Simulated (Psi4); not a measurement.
Run report: BSiH$_{5}$, molecular dynamics (part 1 of 2)

- system: BSiH$_{5}$
- method: SVWN-RPA/6-31G*, RKS (Psi4 1.11)

The geometry comes from this level: PBE0-D4/def2-TZVP.

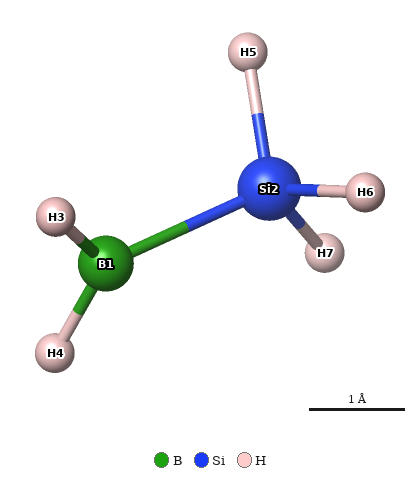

*The input geometry (ball-and-stick view, seen at a tilt; atoms are numbered from 1 in the order of the input).*

Bond lengths as drawn: B–H 1.19 to 1.20 Å, B–Si 2.01 Å and H–Si 1.49 Å.

Input file (bh5si_ase.py)
```python
import numpy as np
from ase.calculators.psi4 import Psi4
from ase.io import read
from ase import units
from ase.md.velocitydistribution import MaxwellBoltzmannDistribution, Stationary
from ase.md.verlet import VelocityVerlet

mol = read('bh5si.xyz')
calc = Psi4(atoms=mol, method='svwn', basis='6-31G*', memory='1600MB', num_threads=1, charge=0, multiplicity=1, label='calc')
mol.calc = calc

MaxwellBoltzmannDistribution(mol, temperature_K=300.0, rng=np.random.default_rng(622))
Stationary(mol)
dyn = VelocityVerlet(mol, 0.5 * units.fs)
def show():
    ep, ek = mol.get_potential_energy(), mol.get_kinetic_energy()
    print(f'step {dyn.nsteps:3d}  Epot {ep:14.6f}  Ekin {ek:9.6f}  Etot {ep + ek:14.6f} eV  T {mol.get_temperature():7.1f} K')
dyn.attach(show)
dyn.run(40)
```

File bh5si.xyz
```
7
BH5Si
B     -0.043200    -1.189000     0.204300
Si     0.089100     0.785300    -0.148500
H     -1.126000    -1.690600     0.290100
H      0.906400    -1.902500     0.335400
H     -0.616000     1.093400    -1.427200
H     -0.623600     1.516700     0.939600
H      1.474500     1.318800    -0.239500
```

Run on 1 thread of Intel Xeon (Granite Rapids), 64 GiB of memory available, shared host.

Launch command:
```bash
python bh5si_ase.py
```

What the program printed
```
gradient() will perform analytic gradient computation.

   => Loading Basis Set <=

    Name: 6-31G*
    Role: ORBITAL
    Keyword: BASIS

         ---------------------------------------------------------
                                   SCF
                              RKS Reference
                        1 Threads,   1525 MiB Core
         ---------------------------------------------------------

  ==> Geometry <==

    Molecular point group: c1
    Full point group: C1

    Geometry (in Angstrom), charge = 0, multiplicity = 1:

       Center              X                  Y                   Z               Mass
    ------------   -----------------  -----------------  -----------------  -----------------
         B           -0.210655930422    -1.372044798361     0.165846572320    11.009305360000
         SI           0.110182988256     0.561509039860    -0.067280876143    27.976926534650
         H           -1.399209064019    -1.603445724160     0.189001814120     1.007825032230
         H            0.550553582040    -2.361798742340     0.231233676876     1.007825032230
         H           -0.628687846449     0.880845943227    -1.262115147529     1.007825032230
         H           -0.727285929544     1.262340091551     1.057783449893     1.007825032230
         H            1.447150648609     1.222711338105    -0.159885566335     1.007825032230

  Running in c1 symmetry.

  Rotational constants: A =      2.13830  B =      0.36683  C =      0.34886 [cm^-1]
  Rotational constants: A =  64104.72577  B =  10997.22832  C =  10458.49118 [MHz]
  Nuclear repulsion =   47.762175084411147

  Charge       = 0
  Multiplicity = 1
  Electrons    = 24
  Nalpha       = 12
  Nbeta        = 12

  ==> Algorithm <==

  SCF Algorithm Type is DF.
  DIIS enabled.
  MOM disabled.
  Fractional occupation disabled.
  Guess Type is SAD.
  Energy threshold   = 1.00e-08
  Density threshold  = 1.00e-08
  Integral threshold = 1.00e-12

  ==> Primary Basis <==

  Basis Set: 6-31G*
    Blend: 6-31G*
    Number of shells: 24
    Number of basis functions: 44
    Number of Cartesian functions: 44
    Spherical Harmonics?: false
    Max angular momentum: 2

  ==> DFT Potential <==

   => LibXC <=

    Version 7.1.2

   => Composite Functional: SVWN <=

    Slater exchange
    Vosko, Wilk & Nusair (VWN5_RPA)

    Deriv               =              1
    GGA                 =          FALSE
    Meta                =          FALSE

    Exchange Hybrid     =          FALSE
    MP2 Hybrid          =          FALSE

   => Exchange Functionals <=

    1.0000         XC_LDA_X

   => Correlation Functionals <=

    1.0000   XC_LDA_C_VWN_RPA

   => LibXC Density Thresholds  <==

    XC_LDA_C_VWN_RPA:  1.00E-15
    XC_LDA_X:  1.00E-15

   => Molecular Quadrature <=

    Radial Scheme          =       TREUTLER
    Pruning Scheme         =           NONE
    Nuclear Scheme         =       TREUTLER

    Blocking Scheme        =         OCTREE
    BS radius alpha        =              1
    Pruning alpha          =              1
    Radial Points          =             75
    Spherical Points       =            302
    Total Points           =         152307
    Total Blocks           =           1182
    Max Points             =            256
    Max Functions          =             44
    Weights Tolerance      =       1.00E-15

   => Loading Basis Set <=

    Name: (6-31G* AUX)
    Role: JKFIT
    Keyword: DF_BASIS_SCF

  ==> Integral Setup <==

  DFHelper Memory: AOs need 0.006 GiB; user supplied 1.073 GiB.
  SCF_SUBTYPE=INCORE selected. In-core MEM_DF algorithm will be used.
  Using in-core AOs.

  ==> MemDFJK: Density-Fitted J/K Matrices <==

    J tasked:                   Yes
    K tasked:                    No
    wK tasked:                   No
    Memory [MiB]:              1098
    Algorithm:                 Core
    Schwarz Cutoff:           1E-12
    Mask sparsity (%):       0.0000
    Fitting Condition:        1E-10

   => Auxiliary Basis Set <=

  Basis Set: (6-31G* AUX)
    Blend: CC-PVDZ-JKFIT
    Number of shells: 105
    Number of basis functions: 336
    Number of Cartesian functions: 336
    Spherical Harmonics?: false
    Max angular momentum: 3

  Cached 100.0% of DFT collocation blocks in 0.044 [GiB].

  Minimum eigenvalue in the overlap matrix is 9.2866890069E-03.
  Reciprocal condition number of the overlap matrix is 1.6244289038E-03.
    Using symmetric orthogonalization.

  ==> Pre-Iterations <==

  SCF Guess: Superposition of Atomic Densities via on-the-fly atomic UHF (no occupation information).

   -------------------------
    Irrep   Nso     Nmo
   -------------------------
     A         44      44
   -------------------------
    Total      44      44
   -------------------------

  ==> Iterations <==

                           Total Energy        Delta E     RMS |[F,P]|

   @DF-RKS iter SAD:  -315.73375764833469   -3.15734e+02   0.00000e+00
   @DF-RKS iter   1:  -316.11569778455350   -3.81940e-01   8.08054e-03 ADIIS/DIIS
   @DF-RKS iter   2:  -316.11572701066467   -2.92261e-05   8.28815e-03 ADIIS/DIIS
   @DF-RKS iter   3:  -316.22286723661631   -1.07140e-01   1.18382e-03 ADIIS/DIIS
   @DF-RKS iter   4:  -316.22528414653192   -2.41691e-03   3.35432e-04 ADIIS/DIIS
   @DF-RKS iter   5:  -316.22547535107554   -1.91205e-04   7.57282e-05 DIIS
   @DF-RKS iter   6:  -316.22548370886722   -8.35779e-06   1.04515e-05 DIIS
   @DF-RKS iter   7:  -316.22548388040440   -1.71537e-07   2.61945e-06 DIIS
   @DF-RKS iter   8:  -316.22548389354705   -1.31427e-08   7.00243e-07 DIIS
   @DF-RKS iter   9:  -316.22548389451447   -9.67418e-10   1.01091e-07 DIIS
   @DF-RKS iter  10:  -316.22548389453431   -1.98384e-11   1.99696e-08 DIIS
   @DF-RKS iter  11:  -316.22548389453533   -1.02318e-12   3.42656e-09 DIIS
  Energy and wave function converged.

  ==> Post-Iterations <==

   Electrons on quadrature grid:
      Ntotal   =   23.9999993465 ; deviation = -6.535e-07

    Orbital Energies [Eh]
    ---------------------

    Doubly Occupied:

       1A    -65.125177     2A     -6.481394     3A     -5.029361
       4A     -3.470107     5A     -3.469629     6A     -3.468290
       7A     -0.524744     8A     -0.442015     9A     -0.344270
      10A     -0.324621    11A     -0.305543    12A     -0.283689

    Virtual:

      13A     -0.144153    14A     -0.000729    15A      0.022322
      16A      0.025750    17A      0.079143    18A      0.102125
      19A      0.132355    20A      0.176096    21A      0.198159
      22A      0.208861    23A      0.248096    24A      0.338899
      25A      0.388793    26A      0.391805    27A      0.516237
      28A      0.591036    29A      0.607083    30A      0.615772
      31A      0.660742    32A      0.756166    33A      0.833395
      34A      0.846550    35A      0.975563    36A      1.035403
      37A      1.114702    38A      1.192779    39A      1.290469
      40A      1.514850    41A      1.578429    42A      1.729537
      43A      2.830677    44A      3.333520

    Final Occupation by Irrep:
              A
    DOCC [    12 ]
    NA   [    12 ]
    NB   [    12 ]

  @DF-RKS Final Energy:  -316.22548389453533

   => Energetics <=

    Nuclear Repulsion Energy =             47.7621750844111475
    One-Electron Energy =                -531.8432125056629047
    Two-Electron Energy =                 193.5087415952334027
    DFT Exchange-Correlation Energy =     -25.6531880685169433
    Empirical Dispersion Energy =           0.0000000000000000
    VV10 Nonlocal Energy =                  0.0000000000000000
    Total Energy =                       -316.2254838945353299

Computation Completed

Properties will be evaluated at   0.000000,   0.000000,   0.000000 [a0]

Properties computed using the SCF density matrix

 Multipole Moments:

 ------------------------------------------------------------------------------------
     Multipole            Electronic (a.u.)      Nuclear  (a.u.)        Total (a.u.)
 ------------------------------------------------------------------------------------

 L = 1.  Multiply by 2.5417464519 to convert [e a0] to [Debye]
 Dipole X            :          0.5374661           -0.5068178            0.0306484
 Dipole Y            :         -0.8848202            0.7588299           -0.1259903
 Dipole Z            :          0.0926858           -0.1071119           -0.0144261
 Magnitude           :                                                    0.1304645

 ------------------------------------------------------------------------------------

	total time  =          1 seconds =       0.02 minutes

         ------------------------------------------------------------
                                   SCF GRAD
         ------------------------------------------------------------

  ==> Geometry <==

    Molecular point group: c1
    Full point group: C1

    Geometry (in Angstrom), charge = 0, multiplicity = 1:

       Center              X                  Y                   Z               Mass
    ------------   -----------------  -----------------  -----------------  -----------------
         B           -0.210655930422    -1.372044798361     0.165846572320    11.009305360000
         SI           0.110182988256     0.561509039860    -0.067280876143    27.976926534650
         H           -1.399209064019    -1.603445724160     0.189001814120     1.007825032230
         H            0.550553582040    -2.361798742340     0.231233676876     1.007825032230
         H           -0.628687846449     0.880845943227    -1.262115147529     1.007825032230
         H           -0.727285929544     1.262340091551     1.057783449893     1.007825032230
         H            1.447150648609     1.222711338105    -0.159885566335     1.007825032230

  Nuclear repulsion =   47.762175084411147

  ==> Basis Set <==

  Basis Set: 6-31G*
    Blend: 6-31G*
    Number of shells: 24
    Number of basis functions: 44
    Number of Cartesian functions: 44
    Spherical Harmonics?: false
    Max angular momentum: 2

  ==> DFJKGrad: Density-Fitted SCF Gradients <==

    Gradient:                    1
    J tasked:                  Yes
    K tasked:                   No
    wK tasked:                  No
    Integrals threads:           1
    Memory [MiB]:             1144
    Schwarz Cutoff:          1E-12
    Fitting Condition:       1E-10

   => Auxiliary Basis Set <=

  Basis Set: (6-31G* AUX)
    Blend: CC-PVDZ-JKFIT
    Number of shells: 105
    Number of basis functions: 336
    Number of Cartesian functions: 336
    Spherical Harmonics?: false
    Max angular momentum: 3

  ==> DFT Potential <==

   => LibXC <=

    Version 7.1.2

   => Composite Functional: SVWN <=

    Slater exchange
    Vosko, Wilk & Nusair (VWN5_RPA)

    Deriv               =              1
    GGA                 =          FALSE
    Meta                =          FALSE

    Exchange Hybrid     =          FALSE
    MP2 Hybrid          =          FALSE

   => Exchange Functionals <=

    1.0000         XC_LDA_X

   => Correlation Functionals <=

    1.0000   XC_LDA_C_VWN_RPA

   => LibXC Density Thresholds  <==

    XC_LDA_C_VWN_RPA:  1.00E-15
    XC_LDA_X:  1.00E-15

   => Molecular Quadrature <=

    Radial Scheme          =       TREUTLER
    Pruning Scheme         =           NONE
    Nuclear Scheme         =       TREUTLER

    Blocking Scheme        =         OCTREE
    BS radius alpha        =              1
    Pruning alpha          =              1
    Radial Points          =             75
    Spherical Points       =            302
    Total Points           =         152307
    Total Blocks           =           1182
    Max Points             =            256
    Max Functions          =             44
    Weights Tolerance      =       1.00E-15

  -Total Gradient:
     Atom            X                  Y                   Z
    ------   -----------------  -----------------  -----------------
       1       -0.008718431871     0.017333287983     0.000005883958
       2        0.000834028052    -0.004810132335    -0.031110685190
       3       -0.001002479342     0.001342628433    -0.000897506707
       4        0.009669133205    -0.016853312415     0.000438062874
       5        0.011849063373    -0.006083273576     0.021370890165
       6       -0.010655329957     0.007285977406     0.011372788366
       7       -0.001974221417     0.001786963876    -0.001176940005

	total time  =          0 seconds =       0.00 minutes
```

Standard output
```
step   0  Epot   -8605.064391  Ekin  0.269142  Etot   -8604.795249 eV  T   297.5 K
step   1  Epot   -8605.053923  Ekin  0.258775  Etot   -8604.795148 eV  T   286.0 K
step   2  Epot   -8605.033093  Ekin  0.238206  Etot   -8604.794887 eV  T   263.3 K
step   3  Epot   -8605.006194  Ekin  0.211674  Etot   -8604.794520 eV  T   233.9 K
step   4  Epot   -8604.979101  Ekin  0.184958  Etot   -8604.794144 eV  T   204.4 K
step   5  Epot   -8604.957750  Ekin  0.163882  Etot   -8604.793869 eV  T   181.1 K
step   6  Epot   -8604.946453  Ekin  0.152679  Etot   -8604.793774 eV  T   168.7 K
step   7  Epot   -8604.946708  Ekin  0.152834  Etot   -8604.793873 eV  T   168.9 K
step   8  Epot   -8604.956971  Ekin  0.162853  Etot   -8604.794117 eV  T   180.0 K
step   9  Epot   -8604.973416  Ekin  0.178999  Etot   -8604.794417 eV  T   197.8 K
step  10  Epot   -8604.991279  Ekin  0.196595  Etot   -8604.794683 eV  T   217.3 K
step  11  Epot   -8605.006213  Ekin  0.211355  Etot   -8604.794857 eV  T   233.6 K
step  12  Epot   -8605.015217  Ekin  0.220298  Etot   -8604.794919 eV  T   243.5 K
step  13  Epot   -8605.016991  Ekin  0.222111  Etot   -8604.794880 eV  T   245.5 K
step  14  Epot   -8605.011795  Ekin  0.217025  Etot   -8604.794769 eV  T   239.9 K
```

Cost: the Psi4 run behind this (7 atoms in its input) needed 57 s (wall time) on one thread of Intel Xeon 6975P-C (Granite Rapids). The machine was shared, so the time is rough.
